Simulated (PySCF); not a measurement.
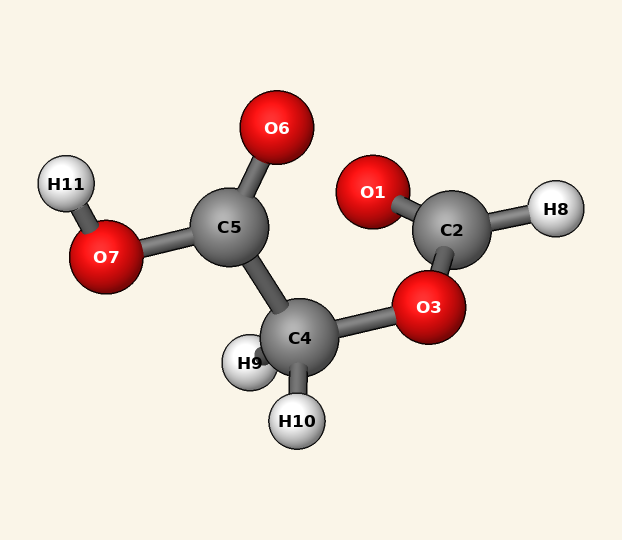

The computed structure is the end point of a PBE0-D3(BJ)/def2-SVP optimisation. No frequency run is at hand to confirm it as a minimum. Method: GIAO PBE0/pcSseg-1 NMR shielding, non-relativistic, IEF-PCM tetrahydrofuran (PySCF 2.14.0). Principal shieldings σ11 ≤ σ22 ≤ σ33, span Ω = σ33 − σ11, skew κ = 3(σiso − σ22)/Ω.

Give the shielding tensors of the C atoms.

```
atom    σ11    σ22    σ33   σiso      Ω      κ
  C2  −84.6   58.1   77.2   16.9  161.8  −0.76
  C4   94.8  116.8  161.7  124.4   66.9   0.34
  C5  −89.6   43.5   76.2   10.0  165.8  −0.61
```

Shieldings and span in ppm.

Run time: the PBE0/pcSseg-1 NMR shielding run behind this (11 atoms in its input) took 11 s on one thread of Arm Neoverse V1, with a peak memory of 0.75 GiB. The host was shared, so the time is rough.
